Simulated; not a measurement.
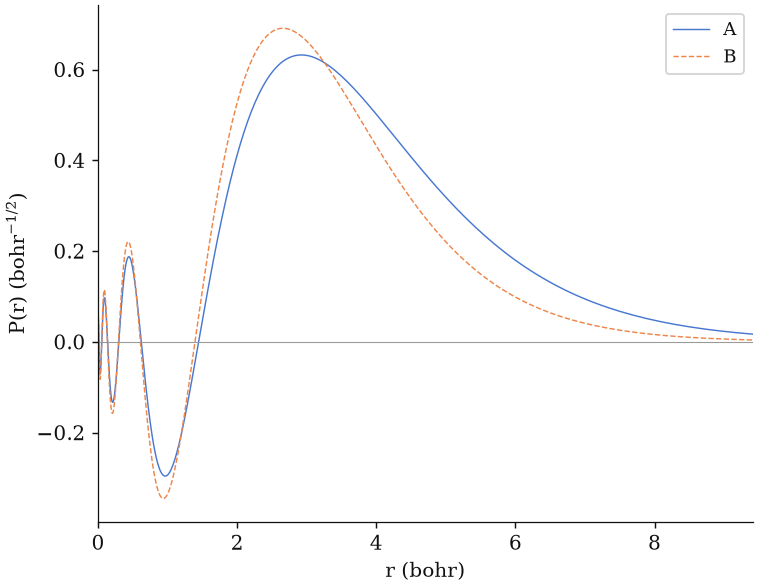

Two nuclei with the same 101 electrons, [Rn] 5f14 7s1 (high spin), were computed: Lr²⁺; No⁺. All numbers are computed, not measured: scalar-relativistic Kohn-Sham, LDA (Slater exchange, VWN5 correlation), spin-polarised, spherical densities, finite nucleus (the in-house radial solver).

The plot shows P(r) = r R(r) of the 7s up orbital in both runs (large components where relativistic).

Which curve belongs to which run?

Answer. A is No⁺ (⟨r⟩ = 3.36 bohr, eigenvalue −10.4 eV); B is Lr²⁺ (⟨r⟩ = 2.96 bohr, eigenvalue −19.0 eV). The larger nuclear charge pulls the orbital in.

Timing: of two timed runs behind this, the shorter took 15 s of wall time and the longer 16 s, on one thread (processor not recorded).
